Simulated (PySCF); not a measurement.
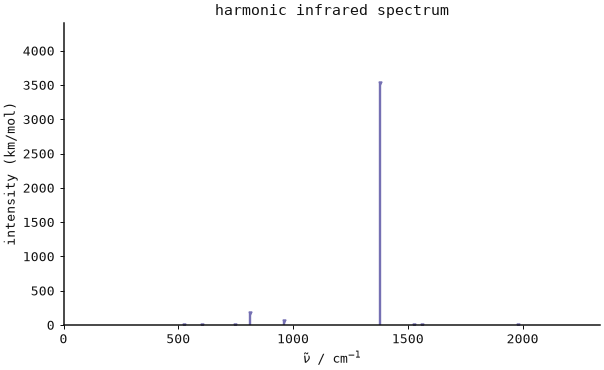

Unscaled harmonic wavenumbers and double-harmonic intensities, PBE0/def2-TZVP (ECP) with PySCF 2.14.0, isolated molecule. Structures are the lowest points that the searches found. Degenerate modes count as one line, with their intensities summed.

Which molecule gives this infrared spectrum?
A. InCl₂⁺, singlet
B. TeH₆, singlet
C. AtH₅, singlet
D. BI₃, singlet

Answer. C. It has its most intense lines at 1377.8 and 812.1 cm⁻¹.

Known limits of this run: spin-orbit coupling is left out, and with At it can shift these values.

Cost: 4 of the runs behind this (PySCF; inputs of 3 to 7 atoms) took 24 to 53 s of wall time each, on 2 to 4 threads of Arm Neoverse N1 or Arm Neoverse V1 (where recorded). Some hosts were shared, so the times are rough.
